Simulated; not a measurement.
A series of calculations on C2H5NS

## 1. Relaxation

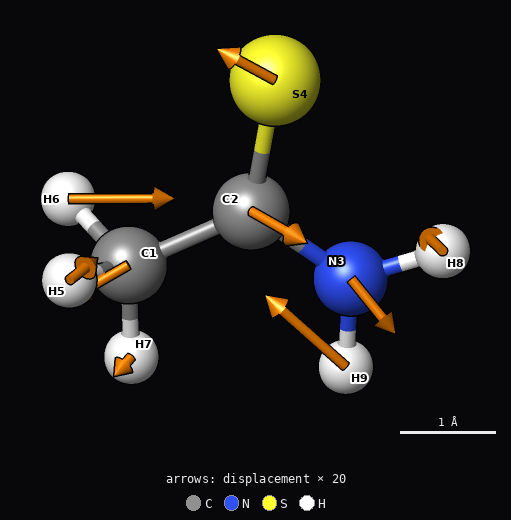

A relaxation of C₂H₅NS. The starting structure is drawn; orange arrows show the displacements, magnified 20 times. The two geometries are superimposed by the best rigid fit.

A ball-and-stick model, seen at a tilt.

The run was meant to prepare an end point of a later path (hydrogen shift) calculation, from a guessed geometry; whether the relaxed structure still is that end point isn't judged here.

Theory: RKS PBE0/6-31G*.

Input
```yaml
crystal:
  periodic: [false, false, false]
  atoms:
    - { symbol: C, position_ang: [-0.6341, 0.8082, -0.2546] }
    - { symbol: C, position_ang: [-0.0077, -0.4903, -0.2869] }
    - { symbol: "N", position_ang: [0.9086, -0.7078, 0.6535] }
    - { symbol: S, position_ang: [-0.2956, -1.6518, -1.4098] }
    - { symbol: H, position_ang: [-0.5078, 1.3659, -1.2318] }
    - { symbol: H, position_ang: [-1.7606, 0.74, -0.1264] }
    - { symbol: H, position_ang: [-0.2734, 1.481, 0.5494] }
    - { symbol: H, position_ang: [1.4601, -1.5849, 0.6801] }
    - { symbol: H, position_ang: [1.199, -0.0065, 1.4093] }
basis:
  gaussian: { orbitals: "6-31G*" }
hamiltonian:
  xc: pbe0
relax:
  f_tol: 0.02
  max_steps: 50
```

Launched with:
```bash
dft run input.yaml --threads 1 --pin off --max-ram 2048MiB --backend cpu --events-out ev --progress --plain --runs-dir out
```

Question: Atoms of which element are displaced furthest, and by how much?

Answer: Hydrogen: up to 0.061 Å, against 0.041 Å for carbon.

Question: Describe the change and its energy.

Answer: After 6 geometry steps the energy has fallen by 25.5 kJ/mol. Largest force component: 2.9 eV/Å at the start, 0.011 eV/Å at the end. The atom that moves furthest after the best rigid fit is H9 (0.061 Å). By element the largest moves are H 0.061 Å, C 0.041 Å, N 0.039 Å, S 0.038 Å. Near-neighbour distances that change, for instance: C1–C2 1.442 → 1.506 Å, N3–H9 1.071 → 1.009 Å, C1–H6 1.136 → 1.094 Å, C1–H5 1.132 → 1.093 Å. Among the angles between lasting bonds that change: H8–N3–H9 113.1° → 118.7°, H5–C1–H6 103.7° → 107.1°, N3–C2–S4 119.3° → 122.4°. The run took 34 s on 1 thread of Intel(R) Xeon(R) Processor @ 2.70GHz (shared host), peak memory 0.15 GiB.

## 2. Relaxation

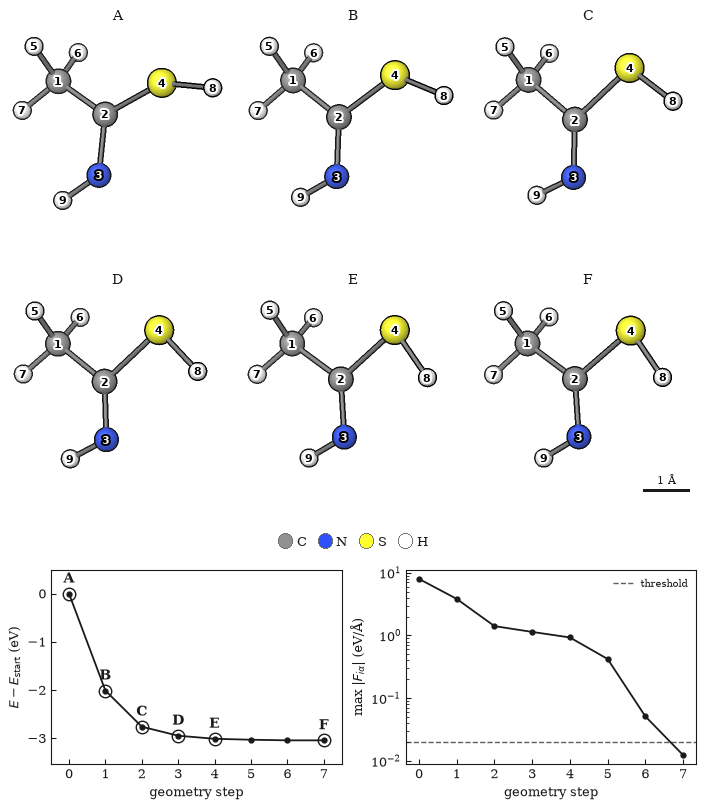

Frames of a relaxation of C₂H₅NS, marked on the history of the run. A ball-and-stick model, seen at a tilt.

The run was meant to prepare an end point of a later path (hydrogen shift) calculation, from a guessed geometry; whether the relaxed structure still is that end point isn't judged here.

These are results of RKS PBE0/6-31G*, not measurements. Settings: no spin polarisation; force threshold 0.02 eV/Å; at most 50 steps.

Describe the path.

After 7 geometry steps the energy has fallen by 3.043 eV. Largest force component: 8 eV/Å at the start, 0.012 eV/Å at the end. The atom that moves furthest after the best rigid fit is H8 (0.77 Å). Largest moves by element: H 0.77 Å, S 0.36 Å, N 0.28 Å, C 0.05 Å. Among the contacts that change: C2–S4 1.641 → 1.780 Å, C1–C2 1.442 → 1.505 Å, C2–N3 1.331 → 1.269 Å, N3–H9 1.071 → 1.023 Å. Bond angles that change, for instance: C2–S4–H8 150.7° → 94.5°, C2–N3–H9 125.3° → 110.0°, C1–C2–S4 125.2° → 112.7°. From step 0 to 1: H8 moves most (0.20 Å), energy −2.011 eV. From step 1 to 2: H8 moves most (0.19 Å), energy −0.749 eV. From step 2 to 3: H8 moves most (0.20 Å), energy −0.187 eV. From step 3 to 4: H8 moves most (0.18 Å), energy −0.064 eV. From step 4 to 7: H atoms move most (0.04 Å), energy −0.032 eV.

```json
{"step": "0", "E − E(0), eV": "0.0000", "largest force component, eV/Å": "7.9659"}
{"step": "1", "E − E(0), eV": "-2.0114", "largest force component, eV/Å": "3.8268"}
{"step": "2", "E − E(0), eV": "-2.7603", "largest force component, eV/Å": "1.4095"}
{"step": "3", "E − E(0), eV": "-2.9471", "largest force component, eV/Å": "1.1390"}
{"step": "4", "E − E(0), eV": "-3.0109", "largest force component, eV/Å": "0.9293"}
{"step": "5", "E − E(0), eV": "-3.0304", "largest force component, eV/Å": "0.4218"}
{"step": "6", "E − E(0), eV": "-3.0431", "largest force component, eV/Å": "0.0514"}
{"step": "7", "E − E(0), eV": "-3.0432", "largest force component, eV/Å": "0.0124"}
```

## 3. Path

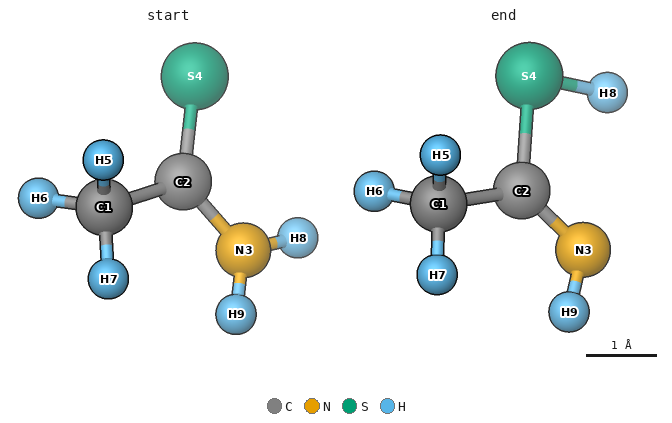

The two relaxed end points of a path for C2H5NS. Style: ball-and-stick. Shown from a free direction.

Computed with RKS PBE0/6-31G*.

Set-up: 7 movable images; climbing image; force threshold 0.05 eV/Å; iteration limit 58.

Start:
```xyz
9

C    -0.6473    0.8445   -0.2524
C     0.0326   -0.4986   -0.2916
N     0.9427   -0.7028    0.6714
S    -0.3211   -1.6422   -1.4359
H    -0.5140    1.3462   -1.2141
H    -1.7221    0.7003   -0.1114
H    -0.2702    1.4958    0.5444
H     1.4324   -1.5853    0.7052
H     1.1555   -0.0040    1.3672
```

End:
```xyz
9

C    -0.6501    0.8618   -0.2415
C     0.2424   -0.3063    0.0818
N     1.0903   -0.4045    1.0209
S     0.0153   -1.6742   -1.0349
H    -0.4708    1.2164   -1.2624
H    -1.7046    0.5721   -0.1735
H    -0.4670    1.6863    0.4537
H     0.9298   -2.4548   -0.4331
H     1.1032    0.4570    1.5719
```

> Predict the minimum-energy path and its barrier.

The energy climbs by 1.75 eV to image 4 and then falls by 1.13 eV, so the end point sits at +0.62 eV. A hydrogen atom shifts from one atom to another. Breaking: N3–H8 (1.01 → 1.40 at the top → 2.52 Å). Forming: S4–H8 (2.77 → 1.65 at the top → 1.34 Å). The band converged in 7 iterations, with a climbing image at the top. At the top, the vibrational analysis gives one imaginary mode (1708i cm⁻¹), as a transition state must have.

Energies of the converged images:

```json
{"image": "0", "path (Å)": "0.00", "E (eV)": "0.000"}
{"image": "1", "path (Å)": "0.26", "E (eV)": "0.085"}
{"image": "2", "path (Å)": "0.52", "E (eV)": "0.479"}
{"image": "3", "path (Å)": "0.77", "E (eV)": "1.269"}
{"image": "4", "path (Å)": "1.03", "E (eV)": "1.749"}
{"image": "5", "path (Å)": "1.30", "E (eV)": "1.383"}
{"image": "6", "path (Å)": "1.56", "E (eV)": "0.935"}
{"image": "7", "path (Å)": "1.83", "E (eV)": "0.689"}
{"image": "8", "path (Å)": "2.09", "E (eV)": "0.617"}
```

The geometry at the top of the path:

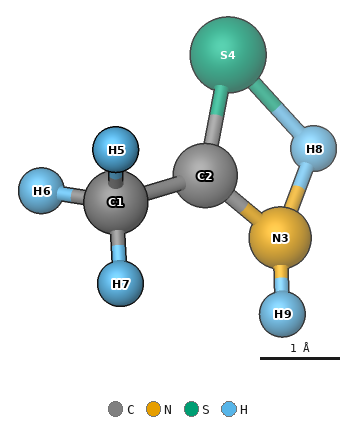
